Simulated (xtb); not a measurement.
Single-point calculation of Si₂NH₅ClF

- system: Si₂NH₅ClF, SMILES F[SiH2]N[SiH2]Cl
- method: GFN1-xTB (xtb 6.7.1)

The run did not end well. The geometry comes from this level: GFN2-xTB.

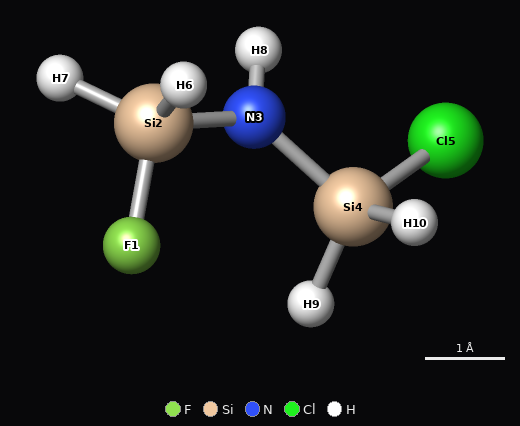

Fig. 1: The input geometry (ball-and-stick view, seen at a tilt; atoms are numbered from 1 in the order of the input).

## Outcome

```json
{"quantity": "outcome", "value": "not converged"}
{"quantity": "electrons treated", "value": "32"}
{"quantity": "basis functions", "value": "48"}
{"quantity": "HOMO", "value": "−11.29 eV"}
{"quantity": "LUMO", "value": "−4.86 eV"}
{"quantity": "hardware", "value": "1 thread of Intel Xeon (Sapphire Rapids), 16 GiB of memory available, shared host"}
{"quantity": "peak memory", "value": "0.073 GiB"}
```

## What went wrong

Settings noted for this run: method = gfn1-xtb; task = energy; x = {"max_iter": 5}. The run did not converge. Its last values aren't those of a finished run.

## Input (start.xyz)
```
10
start
F     -0.98439000     0.20333000    -1.97977000
Si    -0.09099000    -0.94648000    -1.30470000
N      0.07314000    -0.48945000     0.35056000
Si     0.06882000     1.10183000     1.03216000
Cl     0.44891000     0.83464000     2.99139000
H      1.16650000    -0.90227000    -2.03482000
H     -0.84645000    -2.18341000    -1.38816000
H      0.27127000    -1.24404000     0.98723000
H     -1.24591000     1.71412000     0.88883000
H      1.13911000     1.91174000     0.45728000
```

Run as:
```bash
xtb start.xyz --iterations 5 --gfn1 --sp > start.out 2> xtb.err
```

## Output
```
* xtb version 6.7.1
   ID    Z sym.   atoms
    1    9 F      1
    2   14 Si     2, 4
    3    7 N      3
    4   17 Cl     5
    5    1 H      6-10

           -------------------------------------------------
          |                Calculation Setup                |
           -------------------------------------------------

          program call               : xtb start.xyz --iterations 5 --gfn1 --sp
          coordinate file            : start.xyz
          omp threads                :                     1

########################################################################
[WARNING] Please study the warnings concerning your input carefully
-1- prog_main_parseArguments: The use of '--gfn1' is discouraged, please use '--gfn 1' next time
########################################################################

           -------------------------------------------------
          |                 G F N 1 - x T B                 |
           -------------------------------------------------

      * Hamiltonian:
        H0-scaling (s, p, d)           1.850000    2.250000    2.000000
        zeta-weighting                 0.000000
      * Dispersion:
        s8                             2.400000
        a1                             0.630000
        a2                             5.000000
        s9                             0.000000
      * Repulsion:
        kExp                           1.500000
        rExp                           1.000000
      * Coulomb:
        alpha                          2.000000
        third order                    atomic
        anisotropic                    false
      * Halogen bond correction:
        rad-scale                      1.300000
        damping                        0.440000

          ...................................................
          :                      SETUP                      :
          :.................................................:
          :  # basis functions                  48          :
          :  # atomic orbitals                  45          :
          :  # shells                           23          :
          :  # electrons                        32          :
          :  # halogen bonds                     1          :
          :  max. iterations                     5          :
          :  Hamiltonian                  GFN1-xTB          :
          :  restarted?                      false          :
          :  GBSA solvation                  false          :
          :  PC potential                    false          :
          :  electronic temp.          300.0000000     K    :
          :  accuracy                    1.0000000          :
          :  -> integral cutoff          0.2500000E+02      :
          :  -> integral neglect         0.1000000E-07      :
          :  -> SCF convergence          0.1000000E-05 Eh   :
          :  -> wf. convergence          0.2000000E-04 e    :
          :  Broyden damping             0.4000000          :
          :  net charge                          0          :
          :  unpaired electrons                  0          :
          ...................................................

 iter      E             dE          RMSdq      gap      omega  full diag
   1    -19.3264734 -0.193265E+02  0.684E+00    6.39       0.0  T
   2    -19.3418567 -0.153832E-01  0.392E+00    6.58       1.0  T
   3    -19.3421242 -0.267567E-03  0.552E-01    6.28       1.0  T
   4    -19.3439223 -0.179810E-02  0.215E-01    6.43       1.0  T
   5    -19.3440742 -0.151891E-03  0.335E-02    6.42       1.0  T

   *** convergence criteria cannot be satisfied within 5 iterations ***

         #    Occupation            Energy/Eh            Energy/eV
      -------------------------------------------------------------
         1        2.0000           -0.9118817             -24.8136
       ...           ...                  ...                  ...
        10        2.0000           -0.4890814             -13.3086
        11        2.0000           -0.4848306             -13.1929
        12        2.0000           -0.4732504             -12.8778
        13        2.0000           -0.4631981             -12.6043
        14        2.0000           -0.4510077             -12.2725
        15        2.0000           -0.4464326             -12.1480
        16        2.0000           -0.4147906             -11.2870 (HOMO)
        17                         -0.1787306              -4.8635 (LUMO)
        18                         -0.1608921              -4.3781
        19                         -0.1569147              -4.2699
        20                         -0.1470290              -4.0009
        21                         -0.1064465              -2.8966
       ...                                ...                  ...
        45                          1.5324688              41.7006
      -------------------------------------------------------------
                  HL-Gap            0.2360600 Eh            6.4235 eV
             Fermi-level           -0.2967606 Eh           -8.0753 eV

 SCC (total)                   0 d,  0 h,  0 min,  0.010 sec
 SCC setup                      ...        0 min,  0.000 sec (  0.841%)
 Dispersion                     ...        0 min,  0.000 sec (  0.403%)
 classical contributions        ...        0 min,  0.000 sec (  0.198%)
 integral evaluation            ...        0 min,  0.003 sec ( 29.397%)
 iterations                     ...        0 min,  0.002 sec ( 16.701%)
 molecular gradient             ...        0 min,  0.005 sec ( 50.833%)
 printout                       ...        0 min,  0.000 sec (  1.548%)

########################################################################
[ERROR] Program stopped due to fatal error
-3- Single point calculation terminated
-2- xtb_calculator_singlepoint: Electronic structure method terminated
-1- scf: Self consistent charge iterator did not converge
########################################################################
```

The xtb run behind this (10 atoms in its input) lasted 0.06 s of wall time on one thread of Intel Xeon Platinum 8488C (Sapphire Rapids). The machine was shared, so the time is rough.
